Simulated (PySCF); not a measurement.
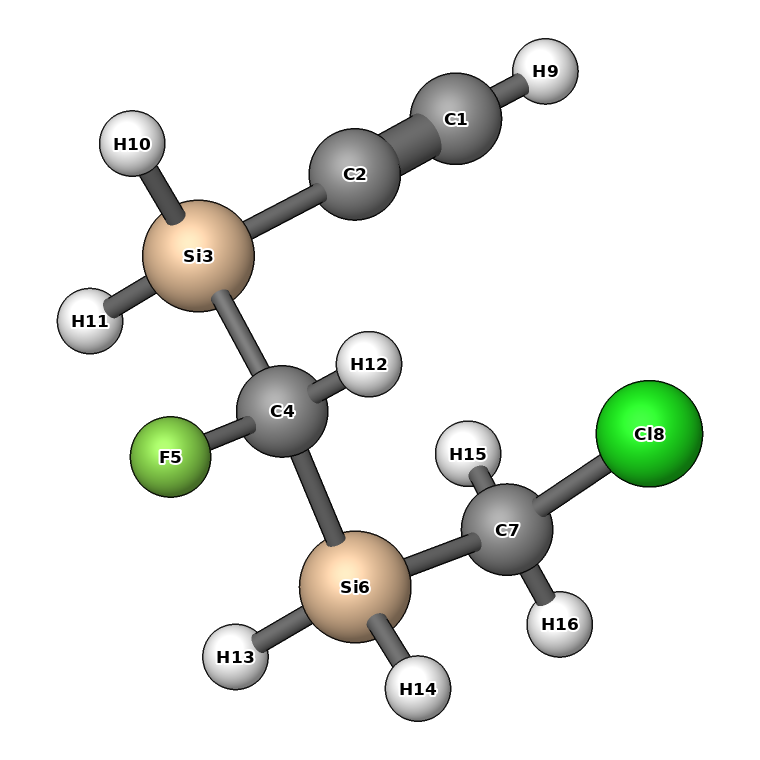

The thickness of each stick grows with its Mayer bond order. The computed structure is the end point of a GFN2-xTB optimisation. No frequency run is at hand to confirm it as a minimum. Method: PBE0/pcSseg-1 (PySCF 2.14.0).

**Which bond between heavy atoms has the highest Mayer bond order?**

C1–C2, 2.54, at a length of 1.203 Å.

List the Mayer bond orders of C1–C2, C2–Si3, Si3–C4, C4–F5, C4–Si6, Si6–C7, C7–Cl8 (bonds between heavy atoms, one of each equivalent set).

```json
{"bond": "C1–C2", "Mayer order": "2.54", "length (Å)": "1.203"}
{"bond": "C2–Si3", "Mayer order": "0.91", "length (Å)": "1.849"}
{"bond": "Si3–C4", "Mayer order": "0.87", "length (Å)": "1.929"}
{"bond": "C4–F5", "Mayer order": "0.79", "length (Å)": "1.405"}
{"bond": "C4–Si6", "Mayer order": "0.88", "length (Å)": "1.915"}
{"bond": "Si6–C7", "Mayer order": "0.85", "length (Å)": "1.909"}
{"bond": "C7–Cl8", "Mayer order": "0.96", "length (Å)": "1.783"}
```

The geometry is semi-empirical. Around Si such bond lengths and angles can be off by a tenth of an ångström or more and by several degrees, and values that hang on the shape move with them.

Cost: the PBE0/pcSseg-1 NMR shielding run behind this (16 atoms in its input) took 64 s (wall time) on one thread of Arm Neoverse N1, with a peak memory of 0.88 GiB. The host was shared, so the time is rough.
